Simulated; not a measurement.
## Electronic structure of AlF₃ (triplet) in real space

The calculation's input:

```
crystal:
  periodic: [false, false, false]
  atoms:
    - {symbol: Al, position_ang: [-0.998553, 0.998990, -0.169482]}
    - {symbol: F, position_ang: [-2.285738, 0.666477, 0.809404]}
    - {symbol: F, position_ang: [-0.326280, -0.527239, -0.851211]}
    - {symbol: F, position_ang: [0.535391, 0.491882, 0.627969]}
basis:
  gaussian: {orbitals: def2-TZVPD}
output: {forces: true, orbitals: {seedname: orbitals}}
hamiltonian: {xc: pbe0}
magnetization: {spin_polarized: true, initial_magnetization: 2}
```

Command:

```sh
dft run input.yaml --threads 2 --pin off --max-ram 4350MiB --events-out events.jsonl --progress --plain --runs-dir runs
```

Geometry: r2SCAN-D4/def2-TZVP.

Computed with isolated molecule in a Gaussian basis; Kohn-Sham density functional theory, functional PBE0.

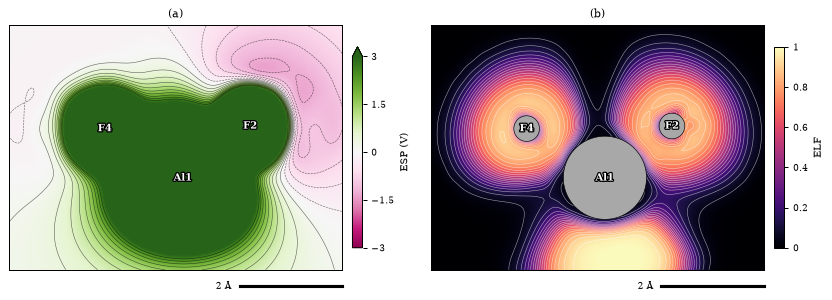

Figure 1. (a) molecular electrostatic potential; (b) ELF on the plane of atoms F2, Al1 and F4. Grey discs cover the atomic cores in the ELF map.

Q: What do the fields say about this system?

A: The section cuts through Al and F sites.
Al–F (1.65 Å): the ELF peaks at about 0.85 in the valence shell of F, 0.5 Å from its nucleus, and is about 0.35 at the midpoint.
Al–F (1.80 Å): the ELF peaks at about 0.85 in the valence shell of F, 0.5 Å from its nucleus, and is about 0.30 at the midpoint.
The ELF also peaks beside F2 and F4, away from the bonds: non-bonding electrons, paired or unpaired.
In this plane, outside the dense part of the molecule, the potential is most negative (−1.4 V) near F2.

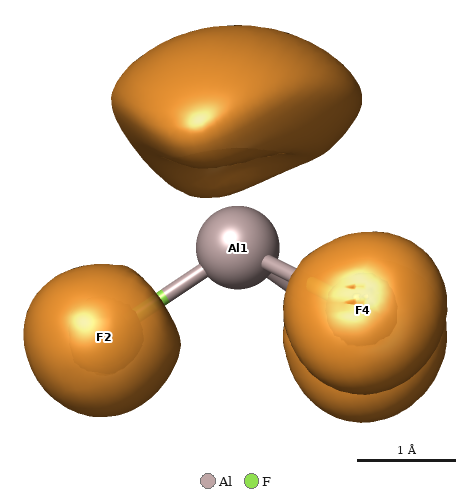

Figure 2. Isosurface of the ELF at 0.75 (orange), seen from one side. Core shells and regions of very low density are left out.

Q: What do the ELF domains correspond to?

A: The ELF exceeds this value in one lobe on Al, pointing away from the bonds (non-bonding electrons) and three regions wrapped around F (the valence shell of each).

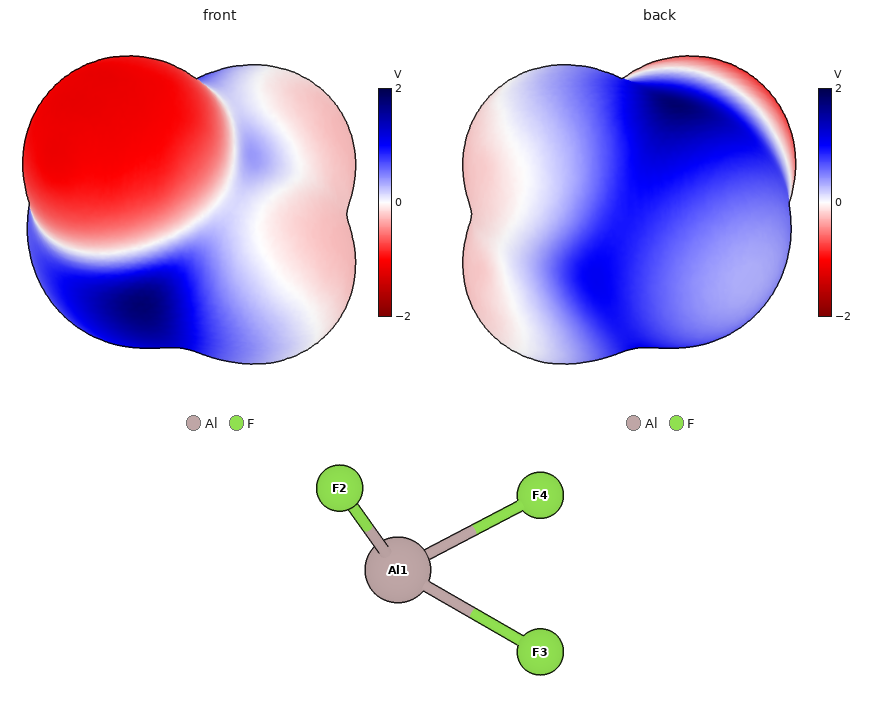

Figure 3. The electrostatic potential painted on the density surface at 0.001 e/bohr³, seen from the front and from behind; the colour scale runs from red (negative) to blue (positive). The bare structure is drawn below in the same view.

Q: Describe the electrostatic potential map.

A: The most negative region (about −1.1 V) lies over F2, the most positive (about +1.8 V) over Al1.

Q: What dipole moment does the calculation give?

A: Its dipole moment is 1.68 D.

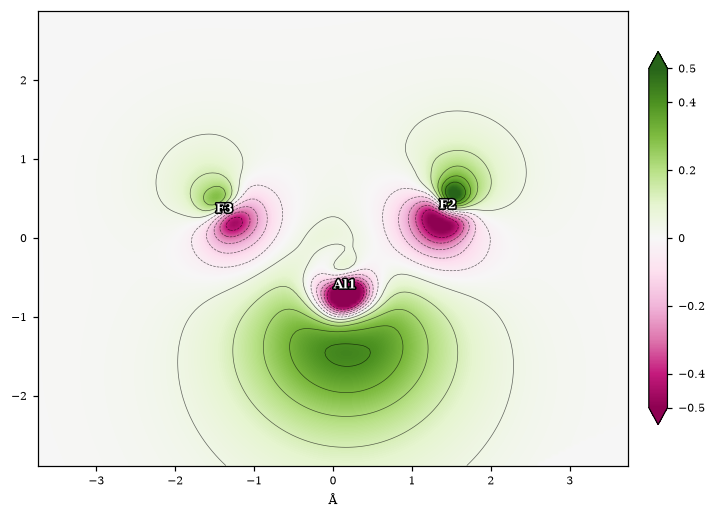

Figure 4. The HOMO (α) on the plane of atoms F2, Al1 and F3 (values in Å⁻³ᐟ²; the overall sign is arbitrary).

Q: What is the character of this orbital?

A: Its weight (Hirshfeld) is mainly on Al1 (about 85 %) and F2 (about 5 %). Its energy is −6.81 eV.

Time and hardware: the run behind this (4 atoms in its input) took 6 s of wall time on 2 threads of Arm Neoverse V2. The host was shared with other jobs. The program was a development build.
